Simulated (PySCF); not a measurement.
**C₃H₇NO: NMR shielding calculation**

C₃H₇NO, computed with GIAO PW91/pcSseg-1 NMR shielding, non-relativistic, gas phase (PySCF 2.14.0).

Some settings of this run were made unusual or wrong on purpose. The geometry comes from this level: GFN2-xTB. Figures and captions count atoms from 1; the log counts them from 0 in places.

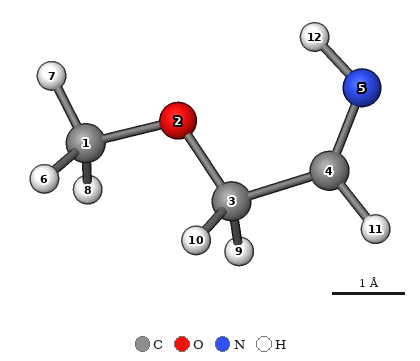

Figure 1. The structure as given in the input (ball-and-stick view, seen at a tilt; atoms are numbered from 1 in the order of the input).

**Input file**
```
{"job": {"kind": "nmr", "xc": "PW91", "basis": "pcSseg-1", "pop": true, "scf": {"guess": "1e", "max_cycle": 71}}, "charge": 0, "multiplicity": 1}
C      1.756445     0.557715    -0.088812
O      0.382246     0.586936     0.187957
C     -0.289562    -0.582319    -0.209607
C     -1.754249    -0.466561     0.123973
N     -2.335227     0.493759     0.671731
H      1.944014     0.451279    -1.164912
H      2.163175     1.505146     0.258752
H      2.251407    -0.267234     0.439119
H      0.126211    -1.467207     0.301820
H     -0.181330    -0.747981    -1.294998
H     -2.349552    -1.332244    -0.154011
H     -1.712380     1.268026     0.902961
```

The first line tells a small driver script what to run in PySCF; the rest is the geometry in Å.

Launch command:
```bash
OMP_NUM_THREADS=1 python <driver script> task.json out
```

**The program's output**
```
final grid: 93432 points
cycle   1  E = -157.0075414911  dE =  3.173e+01  |g| = 9.991e+00  |ddm| = 7.410e+01
cycle   2  E = -197.2104837768  dE = -4.020e+01  |g| = 1.226e+01  |ddm| = 7.416e+01
cycle   3  E = -228.7978202444  dE = -3.159e+01  |g| = 6.397e+00  |ddm| = 7.710e+00
cycle   4  E = -246.5174089617  dE = -1.772e+01  |g| = 2.908e+00  |ddm| = 6.025e+00
cycle   5  E = -247.3840947375  dE = -8.667e-01  |g| = 1.933e+00  |ddm| = 3.856e+00
cycle   6  E = -248.0175566194  dE = -6.335e-01  |g| = 1.184e+00  |ddm| = 2.435e+00
cycle   7  E = -248.3264608684  dE = -3.089e-01  |g| = 2.775e-01  |ddm| = 1.310e+00
cycle   8  E = -248.3417398278  dE = -1.528e-02  |g| = 1.166e-01  |ddm| = 3.338e-01
cycle   9  E = -248.3442945266  dE = -2.555e-03  |g| = 3.985e-02  |ddm| = 8.694e-02
cycle  10  E = -248.3446638945  dE = -3.694e-04  |g| = 7.660e-03  |ddm| = 3.362e-02
cycle  11  E = -248.3446745151  dE = -1.062e-05  |g| = 2.573e-03  |ddm| = 8.908e-03
cycle  12  E = -248.3446760948  dE = -1.580e-06  |g| = 6.457e-04  |ddm| = 3.009e-03
cycle  13  E = -248.3446761490  dE = -5.420e-08  |g| = 4.594e-04  |ddm| = 1.085e-03
cycle  14  E = -248.3446761932  dE = -4.427e-08  |g| = 3.044e-05  |ddm| = 4.487e-04
cycle  15  E = -248.3446761935  dE = -2.520e-10  |g| = 4.791e-06  |ddm| = 3.800e-05
converged SCF energy = -248.3446761935

GIAO shielding tensors (ppm)
atom      isotropic    diamagn.    paramagn.     s11        s22        s33       span
  0 C      118.558     244.260    -125.702     85.949     90.938    178.787     92.838
  1 O      311.172     398.248     -87.077    293.420    305.063    335.032     41.612
  2 C       98.827     250.711    -151.883     69.059     79.530    147.893     78.834
  3 C       12.766     251.786    -239.020    -99.206     28.297    109.205    208.411
  4 N      -83.937     324.992    -408.929   -429.196   -101.276    278.661    707.857
  5 H       28.155      29.457      -1.302     24.700     25.846     33.920      9.220
  6 H       27.571      29.093      -1.522     23.896     25.479     33.338      9.442
  7 H       28.155      29.469      -1.314     24.697     25.851     33.918      9.221
  8 H       27.696      31.412      -3.717     25.127     25.966     31.994      6.868
  9 H       27.698      31.411      -3.712     25.124     25.971     32.001      6.876
 10 H       23.784      28.119      -4.335     22.092     22.530     26.731      4.639
 11 H       20.177      35.813     -15.636      9.648     22.774     28.109     18.461
```

**What the run reported**

- outcome: converged
- total energy: −248.344676 hartree
- HOMO: −5.82 eV
- LUMO: −0.99 eV
- dipole moment: 3.36 D
- isotropic shielding, C: 12.8 to 118.6 ppm
- isotropic shielding, O: 311.2 ppm
- isotropic shielding, N: −83.9 ppm
- isotropic shielding, H: 20.2 to 28.2 ppm
- hardware: 1 CPU thread, shared host
- wall time: 18 s
- peak memory: 0.57 GiB

Some settings of this run were drawn to be unusual or wrong. It converged; results that depend on the unusual settings are not reference values.

Hardware: one thread of Arm Neoverse V1. The machine was shared with other jobs.
